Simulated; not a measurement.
# CHF2NSi: what the fields show

```xyz
6

N     0.3674   -2.3292    0.7310
C     0.1963   -1.2337    0.3799
Si   -0.0760    0.5276   -0.1202
F    -1.4298    0.5734   -1.0228
F     1.1834    0.9681   -1.0525
H    -0.1992    1.4298    1.0385
```

All numbers below come from an electronic-structure code, RKS B3LYP-D4/cc-pVDZ.

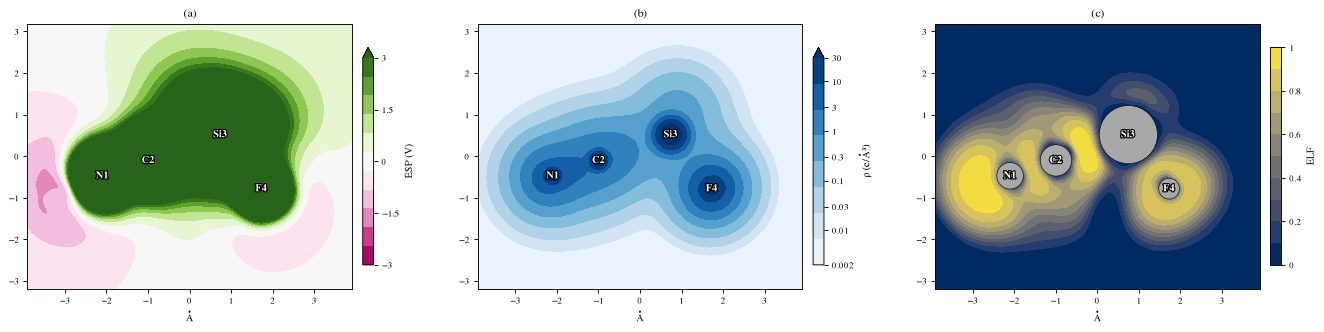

Figure 1. (a) molecular electrostatic potential; (b) electron density; (c) electron localisation function on the plane of atoms C2, Si3 and F4. Grey discs cover the atomic cores in the ELF map.

Q: What does the map show?

A:
- Atoms in the plane: N, C, Si and F.
- C–N (1.16 Å): the density is about 3.5 e/Å³ at the midpoint; the ELF peaks at about 0.90 between the atoms: a multiple bond.
- Si–F (1.63 Å): ρ is about 0.96 e/Å³ halfway; the ELF peaks at about 0.85 in the valence shell of F, 0.6 Å from its nucleus, and is about 0.50 at the midpoint.
- C–Si (1.85 Å): the density is about 0.91 e/Å³ at the midpoint; the ELF peaks at about 1 between the atoms: a shared electron pair.
- The ELF also peaks beside F4 and N1, away from the bonds: lone-pair regions.
- In this plane, outside the dense part of the molecule, the potential is most negative (−1.5 V) near N1.

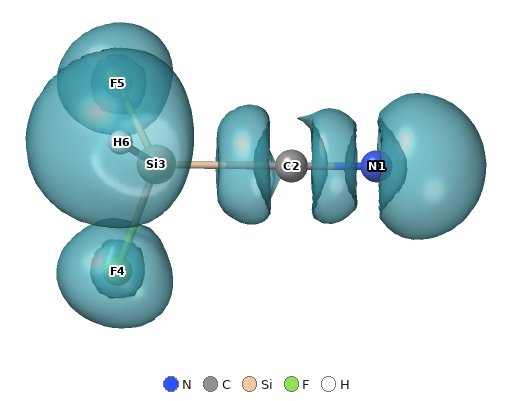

Figure 2. Isosurface of the electron localisation function at 0.75 (cyan), seen at a tilt. Only the valence region is drawn (cores and ρ < 0.01 e/Å³ removed).

Q: Describe the localisation domains.

A: At this value the surface marks out one region between bonded C–N atoms (shared pairs), one region between bonded C–Si atoms (shared pairs), one region around a hydrogen nucleus, one lobe on N, pointing away from the bonds (lone pairs) and two regions wrapped around F (its lone pairs, merged into a ring or cap).

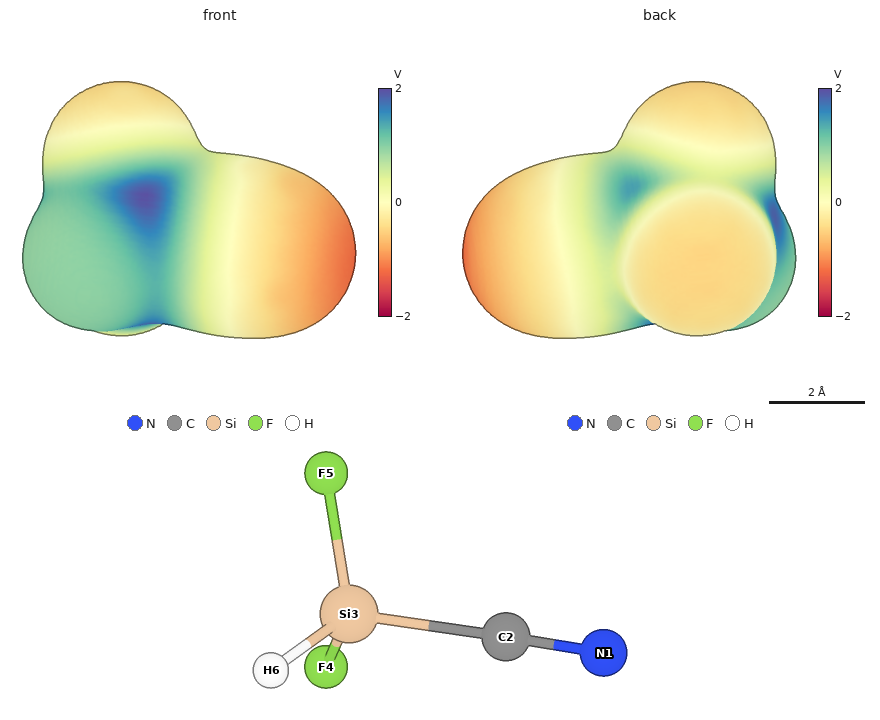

Figure 3. The electrostatic potential painted on the density surface at 0.001 e/bohr³, seen from the front and from behind; the colour scale runs from red (negative) to blue (positive). The bare structure is drawn below in the same view.

Q: Describe the electrostatic potential map.

A: The most negative region (about −1.2 V) lies over N1, the most positive (about +1.9 V) over Si3. N1 is a likely acceptor of a hydrogen bond.

Run time: the B3LYP-D4/cc-pVDZ relaxation behind this (6 atoms in its input) took 19 s on one thread of Arm Neoverse V1, with a peak memory of 0.15 GiB. Command: `dft run input.yaml --threads 1 --pin off --max-ram 2048MiB --backend cpu --events-out ev --progress --plain --runs-dir out`. The host was shared, so the time is rough. The program was a development build.
